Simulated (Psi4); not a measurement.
# FNO-CCSD(T)/cc-pVDZ (occ tolerance 3e-05, sweep point 4) run of C3H4 (cyclopropene)

Aim: the energy change on altering one bond length of C3H4 (cyclopropene) at FNO-CCSD(T)/cc-pVDZ (occ tolerance 3e-05, sweep point 4), from 2 runs. 

The results are computed with Psi4 1.11.

### Step 1. Starting point

C3H4: 7 atoms, total charge 0, spin state singlet. SMILES: `C1=CC1`. The shape is that of a PBE0-D4/def2-TZVP optimisation.

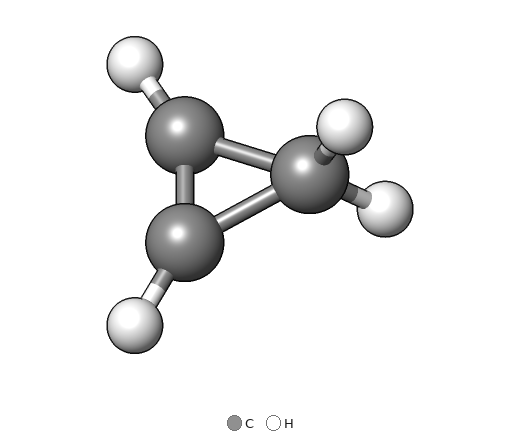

The structure, seen from a chosen angle (carbon grey, hydrogen white).

### Step 2. The energy at FNO-CCSD(T)/cc-pVDZ (occ tolerance 3e-05, sweep point 4)

File input.inp:

```
memory 1600 mb

molecule system {
  0 1
  C     -0.752090    -0.248530    -0.376670
  C      0.214970     0.558440    -0.641260
  C      0.341100    -0.196810     0.646440
  H     -1.695090    -0.691520    -0.647080
  H      0.670660     1.282600    -1.294370
  H      0.170440     0.318020     1.592540
  H      1.050010    -1.022200     0.720390
  symmetry c1
}

set globals {
  puream          true
  scf_type        pk
  num_frozen_docc 3
  occ_tolerance   3e-05
}

e_tot = energy('fno-ccsd(t)/cc-pVDZ')
```

Run with:

```sh
$ psi4 input.inp input.out -n 1
```

input.out:

```text
Psi4 1.11 release

   => Loading Basis Set <=

    Name: CC-PVDZ
    Role: ORBITAL
    Keyword: BASIS

         ---------------------------------------------------------
                                   SCF
                              RHF Reference
                        1 Threads,   1525 MiB Core
         ---------------------------------------------------------

  ==> Geometry <==

    Molecular point group: c1
    Full point group: C1

    Geometry (in Angstrom), charge = 0, multiplicity = 1:

       Center              X                  Y                   Z               Mass
    ------------   -----------------  -----------------  -----------------  -----------------
         C           -0.698264964834    -0.279586073244    -0.274662492278    12.000000000000
         C            0.268795035166     0.527383926756    -0.539252492278    12.000000000000
         C            0.394925035166    -0.227866073244     0.748447507722    12.000000000000
         H           -1.641264964834    -0.722576073244    -0.545072492278     1.007825032230
         H            0.724485035166     1.251543926756    -1.192362492278     1.007825032230
         H            0.224265035166     0.286963926756     1.694547507722     1.007825032230
         H            1.103835035166    -1.053256073244     0.822397507722     1.007825032230

  Running in c1 symmetry.

  Rotational constants: A =      1.01479  B =      0.73912  C =      0.46745 [cm^-1]
  Rotational constants: A =  30422.54687  B =  22158.40761  C =  14013.78170 [MHz]
  Nuclear repulsion =   64.112493711741223

  Charge       = 0
  Multiplicity = 1
  Electrons    = 22
  Nalpha       = 11
  Nbeta        = 11

  ==> Algorithm <==

  SCF Algorithm Type is PK.
  DIIS enabled.
  MOM disabled.
  Fractional occupation disabled.
  Guess Type is SAD.
  Energy threshold   = 1.00e-08
  Density threshold  = 1.00e-08
  Integral threshold = 1.00e-12

  ==> Primary Basis <==

  Basis Set: CC-PVDZ
    Blend: CC-PVDZ
    Number of shells: 30
    Number of basis functions: 62
    Number of Cartesian functions: 65
    Spherical Harmonics?: true
    Max angular momentum: 2

  ==> Integral Setup <==

  Using in-core PK algorithm.
   Calculation information:
      Number of atoms:                   7
      Number of AO shells:              30
      Number of primitives:             86
      Number of atomic orbitals:        65
      Number of basis functions:        62

      Integral cutoff                 1.00e-12
      Number of threads:                 1

  Performing in-core PK
  Using 3816162 doubles for integral storage.
  We computed 108345 shell quartets total.
  Whereas there are 108345 unique shell quartets.

  ==> DiskJK: Disk-Based J/K Matrices <==

    J tasked:                  Yes
    K tasked:                  Yes
    wK tasked:                  No
    Memory [MiB]:             1144
    Schwarz Cutoff:          1E-12

  Minimum eigenvalue in the overlap matrix is 1.7727784419E-03.
  Reciprocal condition number of the overlap matrix is 3.3826494826E-04.
    Using symmetric orthogonalization.

  ==> Pre-Iterations <==

  SCF Guess: Superposition of Atomic Densities via on-the-fly atomic UHF (no occupation information).

   -------------------------
    Irrep   Nso     Nmo
   -------------------------
     A         62      62
   -------------------------
    Total      62      62
   -------------------------

  ==> Iterations <==

                        Total Energy        Delta E     RMS |[F,P]|

   @RHF iter SAD:  -115.35719139640068   -1.15357e+02   0.00000e+00
   @RHF iter   1:  -115.78051129185494   -4.23320e-01   4.59747e-03 DIIS/ADIIS
   @RHF iter   2:  -115.82502326975852   -4.45120e-02   1.91471e-03 DIIS/ADIIS
   @RHF iter   3:  -115.83254995838767   -7.52669e-03   3.54588e-04 DIIS/ADIIS
   @RHF iter   4:  -115.83298100199862   -4.31044e-04   5.69660e-05 DIIS
   @RHF iter   5:  -115.83299261042565   -1.16084e-05   1.91251e-05 DIIS
   @RHF iter   6:  -115.83299404215214   -1.43173e-06   5.35331e-06 DIIS
   @RHF iter   7:  -115.83299416955113   -1.27399e-07   9.76898e-07 DIIS
   @RHF iter   8:  -115.83299417550700   -5.95587e-09   1.67276e-07 DIIS
   @RHF iter   9:  -115.83299417567012   -1.63126e-10   2.53046e-08 DIIS
   @RHF iter  10:  -115.83299417567352   -3.39639e-12   3.37858e-09 DIIS
  Energy and wave function converged.

  ==> Post-Iterations <==

    Orbital Energies [Eh]
    ---------------------

    Doubly Occupied:

       1A    -11.247930     2A    -11.245708     3A    -11.243026
       4A     -1.162902     5A     -0.822168     6A     -0.764960
       7A     -0.679042     8A     -0.594629     9A     -0.491153
      10A     -0.420162    11A     -0.356072

    Virtual:

      12A      0.170219    13A      0.216599    14A      0.219959
      15A      0.221680    16A      0.270435    17A      0.329759
      18A      0.375044    19A      0.439389    20A      0.554051
      21A      0.632253    22A      0.677405    23A      0.698267
      24A      0.746814    25A      0.749834    26A      0.797856
      27A      0.846202    28A      0.857442    29A      0.903419
      30A      0.938380    31A      0.944489    32A      1.043705
      33A      1.184256    34A      1.219504    35A      1.251578
      36A      1.252925    37A      1.316712    38A      1.508615
      39A      1.538678    40A      1.567375    41A      1.568611
      42A      1.695035    43A      1.803713    44A      1.806766
      45A      1.894769    46A      1.920270    47A      1.959235
      48A      1.961279    49A      1.991226    50A      2.207013
      51A      2.210510    52A      2.286103    53A      2.361083
      54A      2.397225    55A      2.441395    56A      2.563283
      57A      2.610692    58A      2.737375    59A      2.804628
      60A      2.946144    61A      3.058083    62A      3.459136

    Final Occupation by Irrep:
              A
    DOCC [    11 ]
    NA   [    11 ]
    NB   [    11 ]

  @RHF Final Energy:  -115.83299417567352

   => Energetics <=

    Nuclear Repulsion Energy =             64.1124937117412230
    One-Electron Energy =                -281.8354728497496922
    Two-Electron Energy =                 101.8899849623349496
    Total Energy =                       -115.8329941756735195

Computation Completed

Properties will be evaluated at   0.000000,   0.000000,   0.000000 [a0]

Properties computed using the SCF density matrix

 Multipole Moments:

 ------------------------------------------------------------------------------------
     Multipole            Electronic (a.u.)      Nuclear  (a.u.)        Total (a.u.)
 ------------------------------------------------------------------------------------

 L = 1.  Multiply by 2.5417464519 to convert [e a0] to [Debye]
 Dipole X            :         -0.4798486            0.3856001           -0.0942485
 Dipole Y            :          0.2768661           -0.2224843            0.0543818
 Dipole Z            :         -0.9093785            0.7307669           -0.1786116
 Magnitude           :                                                    0.2091465

 ------------------------------------------------------------------------------------

	total time  =          2 seconds =       0.03 minutes
 MINTS: Wrapper to libmints.

   Calculation information:
      Number of threads:                 1
      Number of atoms:                   7
      Number of AO shells:              30
      Number of SO shells:              30
      Number of primitives:             86
      Number of atomic orbitals:        65
      Number of basis functions:        62

      Number of irreps:                  1
      Integral cutoff                 1.00e-12
      Number of functions per irrep: [  62 ]

 OEINTS: Overlap, kinetic, potential, dipole, and quadrupole integrals
         stored in file 35.

      Computing two-electron integrals...done
      Computed 1893340 non-zero two-electron integrals.
        Stored in file 33.

        *******************************************************
        *                                                     *
        *               Frozen Natural Orbitals               *
        *                                                     *
        *******************************************************

        ==> Transform (OV|OV) integrals <==

	Presorting SO-basis two-electron integrals.
	Sorting File: SO Ints (nn|nn) nbuckets = 1
	Constructing frozen core operators
	Starting first half-transformation.
	Sorting half-transformed integrals.
	First half integral transformation complete.
	Starting second half-transformation.
	Two-electron integral transformation complete.

        ==> Build MP2 amplitudes, OPDM, and NOs <==

        OS MP2 correlation energy:            -0.302970719490
        SS MP2 correlation energy:            -0.096750480203
        MP2 correlation energy:               -0.399721199694
      * MP2 total energy:                   -116.232715375367

        Cutoff for significant NO occupancy: 3.000e-05

        No. virtuals per irrep (original):  [  51 ]
        No. virtuals per irrep (truncated): [  51 ]

        Retaining 51 of 51 virtual orbitals.

	total time  =          1 seconds =       0.02 minutes

        ==> Transform all two-electron integrals <==

	Presorting SO-basis two-electron integrals.
	Sorting File: SO Ints (nn|nn) nbuckets = 1
	Constructing frozen core operators
	Starting first half-transformation.
	Sorting half-transformed integrals.
	First half integral transformation complete.
	Starting second half-transformation.
	Two-electron integral transformation complete.

	total time  =          1 seconds =       0.02 minutes

        **********************************************************
        *                                                        *
        *                   CCSD Integral Sort                   *
        *                                                        *
        **********************************************************

        CC integral sort will use                     80.49 mb

        Number of (ab|cd) temporary files:                2
        Number of (ab|ci) temporary files:                3
        Starting temporary file number:                 270

        Initial sort........done.

        Sort (IJ|KL)........done.
        Sort (IJ|KA) 1/2....done.
        Sort (IJ|KA) 2/2....done.
        Sort (IA|JB)........done.
        Sort (IJ|AB)........done.
        Sort (IA|BC) 1/3....done.
        Sort (IA|BC) 2/3....done.
        Sort (IA|BC) 3/3....done.
        Sort (AB|CD) 1/2....done.
        Sort (AB|CD) 2/2....done.

	total time  =          0 seconds =       0.00 minutes

        *****************************************************
        *                                                   *
        *                       CCSD                        *
        *                                                   *
        *****************************************************

  ==> Input parameters <==

        Freeze core orbitals?                 yes
        Use frozen natural orbitals?          yes
        r_convergence:                  1.000e-07
        e_convergence:                  1.000e-06
        Number of DIIS vectors:                 8
        Number of frozen core orbitals:         3
        Number of active occupied orbitals:     8
        Number of active virtual orbitals:     51
        Number of frozen virtual orbitals:      0

  ==> Memory <==

        available memory =                           1525.88 mb
        minimum memory requirements for CCSD =          3.86 mb
        (T) algorithm:                                  2.76 mb (low-memory)
        memory requirements for CCSD(T) =               2.76 mb

  ==> Define tiling <==

        v(ab,cd) diagrams will be evaluated in   1 blocks.
        v(ab,ci) diagrams will be evaluated in   1 blocks over ov2.
        v(ab,ci) diagrams will be evaluated in   1 blocks over ov.

  Allocate cpu memory (    17.28 mb).....done.
  Initialize cpu memory..................done.

  ==> MP4(SDQ) <==

        1st-order doubles amplitudes...............done.
        MP2 energy.................................done.
        MP3 energy.................................done.
        2nd-order singles and doubles amplitudes...done.
        MP4(SD)....................................done.
        MP4(Q).....................................done.

  Begin singles and doubles coupled cluster iterations

   Iter  DIIS          Energy       d(Energy)          |d(T)|     time
      0   0 1   -0.4260626273   -0.4260626273    0.0166912824        0
      1   1 1   -0.4281178459   -0.0020552186    0.0081702935        0
      2   2 1   -0.4295338175   -0.0014159716    0.0041299887        0
      3   3 1   -0.4295348757   -0.0000010582    0.0006528817        0
      4   4 1   -0.4294971671    0.0000377085    0.0002256522        0
      5   5 1   -0.4294928748    0.0000042923    0.0000397149        1
      6   6 1   -0.4294954759   -0.0000026011    0.0000125958        0
      7   7 1   -0.4294955288   -0.0000000529    0.0000027788        0
      8   8 1   -0.4294953662    0.0000001625    0.0000007434        0
      9   8 2   -0.4294953717   -0.0000000055    0.0000001801        0
     10   8 3   -0.4294953725   -0.0000000008    0.0000000542        1

  CCSD iterations converged!

        T1 diagnostic:                         0.008887560665
        D1 diagnostic:                         0.026374962455

        OS MP2 FNO correction:                -0.000000000000
        SS MP2 FNO correction:                 0.000000000000
        MP2 FNO correction:                    0.000000000000

        OS MP2 correlation energy:            -0.302970719490
        SS MP2 correlation energy:            -0.096750480203
        MP2 correlation energy:               -0.399721199694
      * MP2 total energy:                   -116.232715375367

        OS MP2.5 correlation energy:          -0.318470725268
        SS MP2.5 correlation energy:          -0.093852744285
        MP2.5 correlation energy:             -0.412323469553
      * MP2.5 total energy:                 -116.245317645226

        OS MP3 correlation energy:            -0.333970731045
        SS MP3 correlation energy:            -0.090955008367
        MP3 correlation energy:               -0.424925739412
      * MP3 total energy:                   -116.257919915085

        OS MP4(SDQ) correlation energy:       -0.340425522923
        SS MP4(SDQ) correlation energy:       -0.082581027423
        MP4(SDQ) correlation energy:          -0.428696472467
      * MP4(SDQ) total energy:              -116.261690648141

        OS CCSD correlation energy:           -0.342915702493
        SS CCSD correlation energy:           -0.086579670038
        CCSD correlation energy:              -0.429495372531
      * CCSD total energy:                  -116.262489548204

  Total time for CCSD iterations:        1.07 s (user)
                                         0.52 s (system)
                                            2 s (total)

  Time per iteration:                    0.10 s (user)
                                         0.05 s (system)
                                         0.20 s (total)

	total time  =          3 seconds =       0.05 minutes

        ==> Resort (ov|vv) integrals for low-memory (T) computation <==

        *******************************************************
        *                                                     *
        *                      CCSD(T)                        *
        *                                                     *
        *******************************************************

        Using low-memory algorithm.

        num_threads:                      1
        available memory:        1525.88 mb
        memory requirements:        2.76 mb

        Number of abc combinations: 23426

        Computing (T) correction...

        % complete  total time
              10.0         0 s
              20.0         0 s
              30.0         1 s
              40.0         1 s
              50.0         1 s
              60.0         1 s
              70.0         2 s
              80.0         2 s
              90.0         2 s

        (T) energy                            -0.015917272786

        CCSD(T) correlation energy            -0.445412645316
      * CCSD(T) total energy                -116.278406820990

	total time  =          3 seconds =       0.05 minutes

    Psi4 run time: 0:00:10.17
```

It took 12 s on 1 thread of AMD EPYC 7R43 (Zen 3), shared host; peak memory 0.33 GiB.

(Continued in part 2 of 2.)
